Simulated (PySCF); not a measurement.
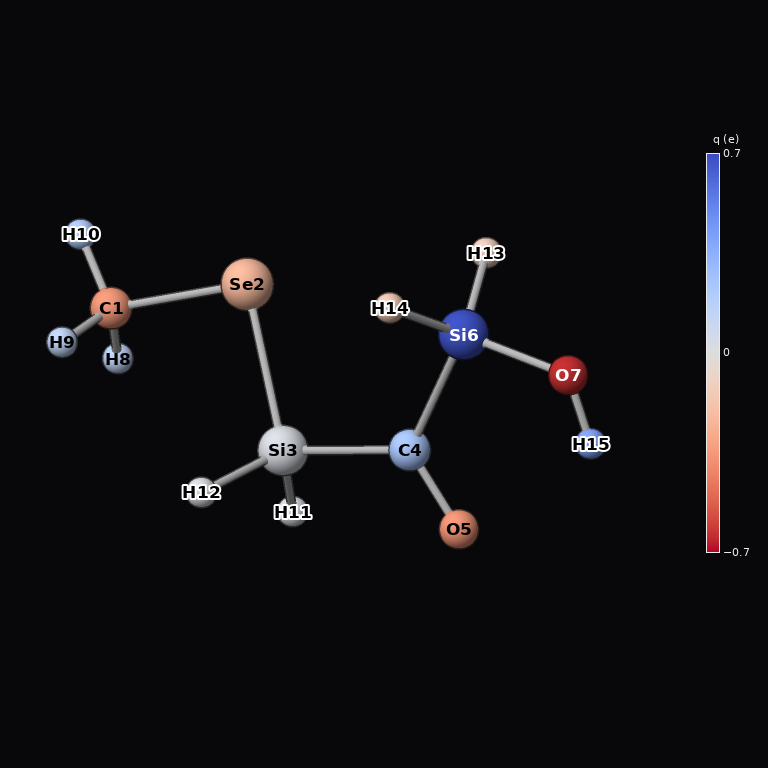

Atoms are coloured by their ESP-fitted charges. The geometry was computed by an optimisation with GFN2-xTB. No frequency run is at hand to confirm it as a minimum. Level of theory: PBE0/pcSseg-1, gas phase (PySCF 2.14.0).

Q: Which atom carries the highest charge (most positive or least negative)?

A: Si6 (0.67 e).

Q: And the lowest?

A: O7 (−0.64 e).

List the ESP-fitted charges.

```csv
atom,value (e)
C1,−0.35
Se2,−0.23
Si3,0.02
C4,0.23
O5,−0.36
Si6,0.67
O7,−0.64
H8,0.15
H9,0.13
H10,0.19
H11,0.03
H12,0.02
H13,−0.11
H14,−0.14
H15,0.38
```

The geometry is semi-empirical. Around Se, Si such bond lengths and angles can be off by a tenth of an ångström or more and by several degrees, and values that hang on the shape move with them.

Run time: the PBE0/pcSseg-1 NMR shielding run behind this (15 atoms in its input) needed 67 s of wall time on one thread of Arm Neoverse N1, with a peak memory of 1 GiB. The host was shared, so the time is rough.
